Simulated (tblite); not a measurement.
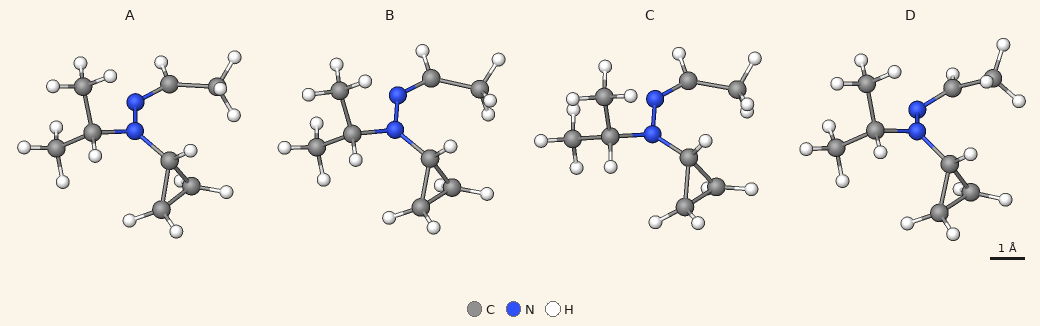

4 geometries from one relaxation of C8H16N2, in shuffled order. A ball-and-stick model, seen at a tilt.

The calculation used GFN2-xTB geometry optimisation, gas phase in tblite. 

**Order the frames from highest to lowest energy.**

D, A, B, C. They are steps 0, 33, 70, 178, at +9.56 kcal/mol, +2.59 kcal/mol, +0.47 kcal/mol relative to the last. The largest move after the best rigid fit is that of an H atom, 1.20 Å. By element the largest moves are H 1.20 Å, C 0.70 Å, N 0.48 Å. Some distances before and after: N–N 1.380 → 1.332 Å, C–N 1.294 → 1.264 Å, C–H 1.114 → 1.085 Å, C–N 1.479 → 1.462 Å. Bond angles that change, for instance: C–N–N 118.1° → 130.5°, N–N–C 120.4° → 126.2°, N–N–C 116.9° → 112.2°. Over 178 geometry steps the energy falls by 9.56 kcal/mol.
